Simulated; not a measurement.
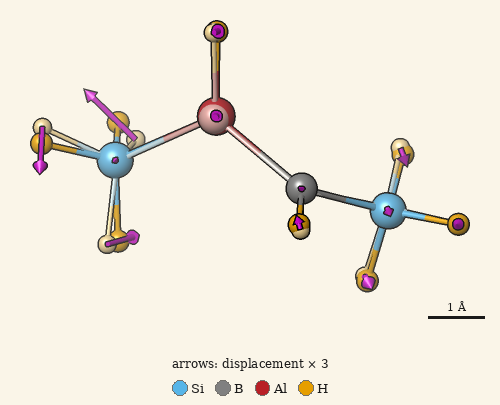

A relaxation of AlBSi2H8. The starting structure is drawn faded, the final one solid; purple arrows show the displacements, 3 times their true length. The two geometries are superimposed by the best rigid fit.

The picture is a ball-and-stick view, seen from a free direction.

The start comes from PBE-D4/def2-SVP.

Method: RKS PBE0-D4/def2-TZVP. Settings: force threshold 0.005 eV/Å; at most 150 steps.

> Atoms of which element are displaced furthest, and by how much?

Hydrogen: up to 0.45 Å, against 0.10 Å for aluminium.

> What happened in the run?

The energy falls by 0.69 kcal/mol in 22 accepted moves (23 points after the start). Largest force component: 0.39 eV/Å at the start, 0.0027 eV/Å at the end. The line search rejected the trial step at point 10 of the run, counted from 0. The forces were under the threshold at step 5 (counted from 0), but the run went on from there. The largest move after the best rigid fit is that of an H atom, 0.45 Å. Largest moves by element: H 0.45 Å, Al 0.10 Å, Si 0.07 Å, B 0.04 Å. Some distances before and after: B–H 1.222 → 1.201 Å, H–Si 1.516 → 1.496 Å, Al–H 1.608 → 1.594 Å, Al–Si 2.477 → 2.465 Å. The run took 72 s on 4 threads of Arm Neoverse V1 (shared host).
